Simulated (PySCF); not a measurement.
# One shape, several levels: CSeO (carbonyl selenide)

Wanted: a comparison of 6 runs (B2PLYP/def2-TZVP, B3LYP/def2-TZVP, CAM-B3LYP/def2-TZVP, M06-2X/def2-TZVP, SVWN5/def2-TZVP, SCS-MP2/def2-TZVP) of CSeO (carbonyl selenide). The job is set up through a Python script.

Program for the calculation: PySCF 2.14.0.

2 further runs of the same task are left out: 2 set aside as unsound or not needed.

### 1 The structure to begin with

CSeO has 3 atoms, charge 0, and is taken as a singlet. As SMILES, `O=C=[Se]`. The coordinates come from a PBE0-D4/def2-TZVP relaxation.

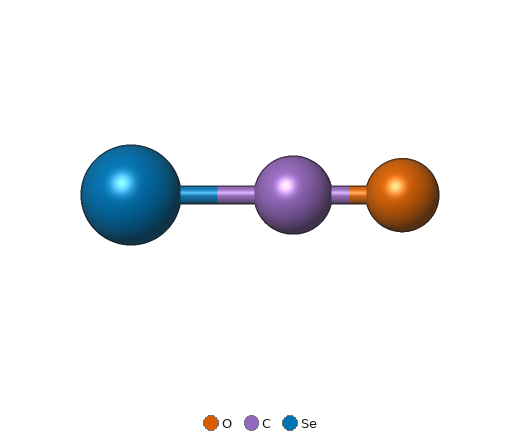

The structure, seen from a chosen angle (oxygen orange, carbon purple, selenium blue).

### 2 The energy at B2PLYP/def2-TZVP (run 1)

File job.py:

```python
from pyscf import gto, dft, mp

system = gto.M(
    atom='''
O       -0.819960       0.994920      -0.346520
C       -0.114120       0.138480      -0.048230
Se       0.934090      -1.133390       0.394750
''',
    verbose=3,
    max_memory=1860,
    basis='def2-tzvp',
)

ks = dft.RKS(system)
ks.xc = '0.53*HF + 0.47*B88, 0.73*LYP'
ks.grids.level = 5
ks.conv_tol = 1e-10
ks.kernel()
if not ks.converged:
    ks = ks.newton().run(ks.mo_coeff, ks.mo_occ)

pt = mp.MP2(ks, frozen=11).run()
etot = ks.e_tot + 0.27 * pt.e_corr
print('PT2 part  %.8f' % (0.27 * pt.e_corr))
print('E(%s) = %.9f' % ('B2PLYP', etot))
```

The run is started by

```bash
$ OMP_NUM_THREADS=1 python job.py
```

Standard output:

```text
converged SCF energy = -2514.27934460019
E(RMP2) = -2515.06952782174  E_corr = -0.790183221551749
E(SCS-RMP2) = -2515.02896430051  E_corr = -0.74961970031961
PT2 part  -0.21334947
E(B2PLYP) = -2514.492694070
```

It took 16 s on 1 thread of Arm Neoverse V1, shared host; peak memory 0.57 GiB.

### 3 A single-point energy at B3LYP/def2-TZVP (run 2)

File calc.py:

```python
# O=C=[Se]
from pyscf import gto, dft

mol = gto.M(
    atom='O -0.819960 0.994920 -0.346520; C -0.114120 0.138480 -0.048230; Se 0.934090 -1.133390 0.394750',
    max_memory=1860,
    spin=0,
    verbose=3,
    basis='def2-tzvp',
)

ks = dft.RKS(mol, xc='b3lyp')
ks.conv_tol = 1e-10
ks.grids.level = 5
ks.kernel()
if not ks.converged:
    ks = ks.newton().run(ks.mo_coeff, ks.mo_occ)

e_tot = ks.e_tot
print('E = %.10f Eh' % e_tot)
```

The run is started by

```bash
$ OMP_NUM_THREADS=1 python calc.py
```

Standard output:

```text
converged SCF energy = -2514.97873775084
E = -2514.9787377508 Eh
```

Run time: 15 s. Hardware: 1 thread of Arm Neoverse V1, shared host; peak memory 0.57 GiB.

Run 3 isn't shown in full; the table further down has it.

### 4 The energy at M06-2X/def2-TZVP (run 4)

File input.py:

```python
from pyscf import gto, dft

mol = gto.M(
    atom='''
O     -0.819960     0.994920    -0.346520
C     -0.114120     0.138480    -0.048230
Se     0.934090    -1.133390     0.394750
''',
    verbose=3,
    basis='def2-tzvp',
    charge=0,
    max_memory=1860,
    spin=0,
)

ks = dft.RKS(mol, xc='m06-2x')
ks.grids.level = 5
ks.conv_tol = 1e-10
ks.kernel()
if not ks.converged:
    ks = ks.newton().run(ks.mo_coeff, ks.mo_occ)

energy = ks.e_tot
print(f'total energy: {energy:.8f} hartree')
```

The run is started by

```bash
$ OMP_NUM_THREADS=1 python input.py
```

Standard output:

```text
converged SCF energy = -2514.92241124561
total energy: -2514.92241125 hartree
```

Run time: 29 s. Hardware: 1 thread of Arm Neoverse V1, shared host; peak memory 0.6 GiB.

Run 5 isn't shown in full; the table further down has it.

### 5 The energy at SCS-MP2/def2-TZVP (run 6)

File calc.py:

```python
from pyscf import gto, mp

mol = gto.M(
    atom='''
O     -1.549500     1.880126    -0.654828
C     -0.215656     0.261689    -0.091141
Se     1.765174    -2.141797     0.745969
''',
    charge=0,
    unit='bohr',
    basis='def2-tzvp',
    spin=0,
    max_memory=1860,
    verbose=3,
)

hf = mol.RHF()
hf.conv_tol = 1e-10
hf.kernel()
if not hf.converged:
    hf = hf.newton().run(hf.mo_coeff, hf.mo_occ)

pt = mp.MP2(hf, frozen=11).run()
etot = hf.e_tot + 1.2 * pt.e_corr_os + pt.e_corr_ss / 3
print(f'total energy: {etot:.8f} hartree')
```

The run is started by

```bash
$ OMP_NUM_THREADS=1 python calc.py
```

Standard output:

```text
converged SCF energy = -2512.63223886064
E(RMP2) = -2513.27329126711  E_corr = -0.64105240646326
E(SCS-RMP2) = -2513.24183608196  E_corr = -0.609597221316469
total energy: -2513.24183608 hartree
```

Wall time 4.2 s (1 thread of Arm Neoverse V1, shared host); peak memory 0.32 GiB.

### 6 All runs side by side

| run | level | frozen core orbitals | integration grid | energy (Eh) | dipole moment (D) of the reference | HOMO energy (eV) | LUMO energy (eV) | wall time |
| --- | --- | --- | --- | --- | --- | --- | --- | --- |
| 1 | B2PLYP/def2-TZVP | 11 | 5 | -2514.492694 | 0.69 | -8.95 | 0.37 | 16 s |
| 2 | B3LYP/def2-TZVP | – | 5 | -2514.978738 | 0.77 | -7.83 | -1.25 | 15 s |
| 3 | CAM-B3LYP/def2-TZVP | – | 5 | -2515.020173 | 0.70 | -9.30 | 0.10 | 27 s |
| 4 | M06-2X/def2-TZVP | – | 5 | -2514.922411 | 0.69 | -9.15 | -0.05 | 29 s |
| 5 | SVWN5/def2-TZVP | – | 5 | -2510.670530 | 0.81 | -7.13 | -2.17 | 9.3 s |
| 6 | SCS-MP2/def2-TZVP | 11 | – | -2513.241836 | 0.55 | -10.54 | 2.74 | 4.2 s |

### 7 Outcome

| quantity | value |
| --- | --- |
| run 6: total energy | -2513.24184 Eh |
| run 6: dipole moment (Hartree–Fock density) | 0.55 D |
| run 6: HOMO energy (Hartree–Fock orbitals) | -10.54 eV |
| run 6: LUMO energy (Hartree–Fock orbitals) | 2.74 eV |
| run 6: HOMO–LUMO gap (Hartree–Fock orbitals) | 13.28 eV |
| run 6: correlation energy (11 core orbitals frozen) | -609.6 mEh |

Over runs 1, 2, 3, 4, 5 the dipole moment (its size) runs from 0.69 D (M06-2X/def2-TZVP) to 0.81 D (SVWN5/def2-TZVP). Over runs 1, 2, 3, 4, 5 the HOMO–LUMO gap runs from 4.96 eV (SVWN5/def2-TZVP) to 9.40 eV (CAM-B3LYP/def2-TZVP). Totals of different functionals can't be ranked against each other. All runs together took 1.7 min, the longest 29 s.
